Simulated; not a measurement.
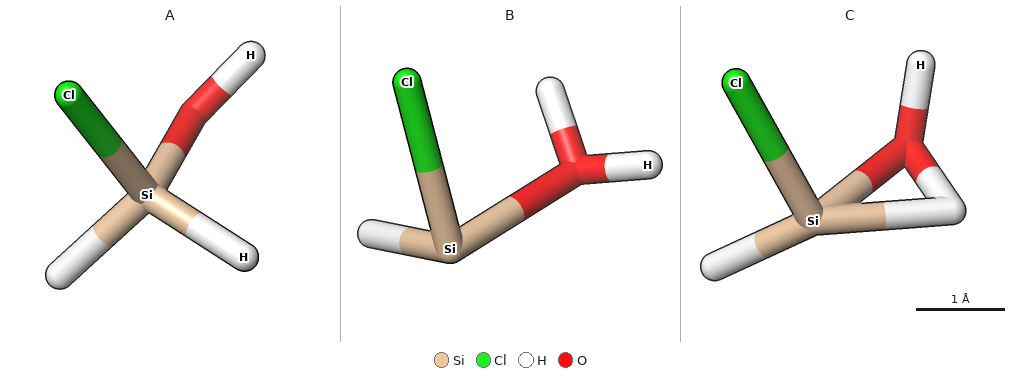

Three geometries of SiH3OCl: a saddle point and the two minima that it joins, in shuffled order. A stick model, seen at a tilt. Sticks join atoms that are closer than about 1.2 times the sum of their covalent radii (a little more with hydrogen).

Stationary points at PBE0-D4/def2-TZVP, single-point energies with CCSD(T)/CBS, B97M-V, wB97X-V, PBE0-D4, BHLYP-D4, SPW92 (LDA) (def2-TZVPP where no basis is named). The energies are electronic, without zero-point or thermal terms, and both ends are the minima reached downhill from the saddle, with any fragments still in contact. CCSD(T)/CBS stands for a frozen-core estimate: MP2 correlation extrapolated from def2-TZVPP and def2-QZVPP, CCSD(T) minus MP2 from the smaller set.

Q: Identify the saddle point and describe the reaction.

A: Frame C is the saddle point. From B over the saddle to A, a bond forms: H–Si (2.54 → 1.63 → 1.48 Å). A bond breaks: H–O (0.96 → 1.27 → 2.58 Å). Bonds that stay but change much: O–Si (2.06 → 1.87 → 1.63 Å). The saddle has one imaginary mode, 1529i cm⁻¹. With CCSD(T)/CBS the barrier is 113.3 kJ/mol from B and 346.8 kJ/mol from A, and A lies 233.5 kJ/mol below B.

```csv
level,barrier from B (kJ/mol),barrier from A (kJ/mol),A less B (kJ/mol)
CCSD(T)/CBS,113.3,346.8,−233.5
B97M-V,104.6,331.6,−227.0
wB97X-V,113.6,350.2,−236.6
PBE0-D4,104.2,327.8,−223.6
BHLYP-D4,131.1,371.2,−240.1
SPW92 (LDA),73.6,282.9,−209.3
```

Against CCSD(T)/CBS, wB97X-V comes closest on the barrier from B (+0.3 kJ/mol) and SPW92 (LDA) misses most (−39.7 kJ/mol).

Run times: 18 of the runs behind this (inputs of 6 atoms) took 0.65 to 39 s of wall time each (median 3 s), on 2 threads of Arm Neoverse V2. For example: PBE0-D4/def2-TZVPP (3 runs), 1.4 to 1.5 s each; BHLYP-D4/def2-TZVPP (3 runs), 1.6 s each; wB97X-V/def2-TZVPP (3 runs), 4.4 to 4.5 s each; B97M-V/def2-TZVPP (3 runs), 4.3 to 4.8 s each; PBE0-D4/def2-TZVP vibrational analysis (3 runs), 35 to 39 s each. This isn't a like-for-like benchmark. The hosts were shared, and the program was a development build.
